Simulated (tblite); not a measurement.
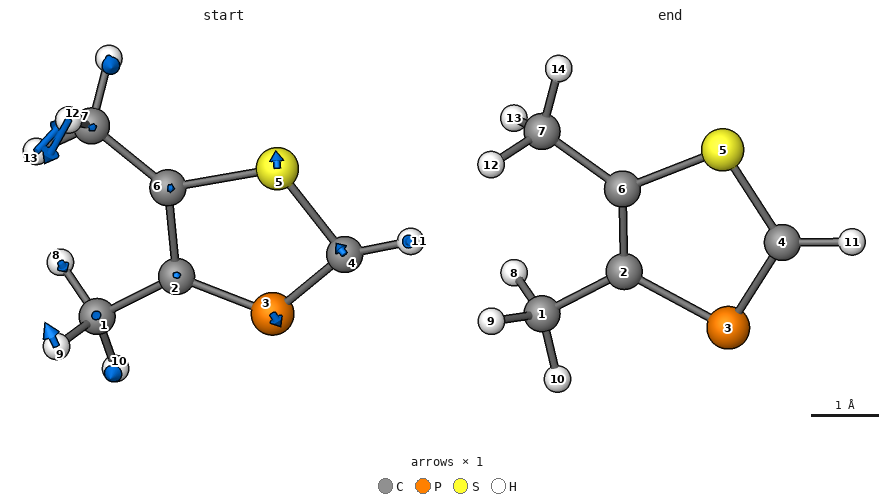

The structure of C5H7PS before (left) and after (right) a relaxation, at one scale. The blue arrows give the displacements, at their true length.

A ball-and-stick model, seen at a tilt.

Level of theory: GFN2-xTB geometry optimisation, gas phase (tblite). 

> Describe what moved and what it gained.

The atom that moves furthest after the best rigid fit is H12 (0.92 Å). By element the largest moves are H 0.92 Å, S 0.29 Å, P 0.27 Å, C 0.24 Å. Near-neighbour distances that change, for instance: P3–S5 2.455 → 2.932 Å, C2–P3 1.555 → 1.779 Å, C2–C6 1.486 → 1.361 Å, P3–C4 1.586 → 1.701 Å. Bond angles that change, for instance: P3–C4–H11 153.5° → 125.0°, C2–P3–C4 118.2° → 93.2°, P3–C4–S5 97.2° → 118.4°. Among other motions, torsion angles change about C6–C7 by about 50°. After 131 geometry steps the energy has fallen by 78.8 kcal/mol.

Timing: the GFN2-xTB geometry optimisation behind this (14 atoms in its input) took 0.64 s (wall time) on one thread of Arm Neoverse V2, with a peak memory of 0.18 GiB. The host was shared with other jobs.
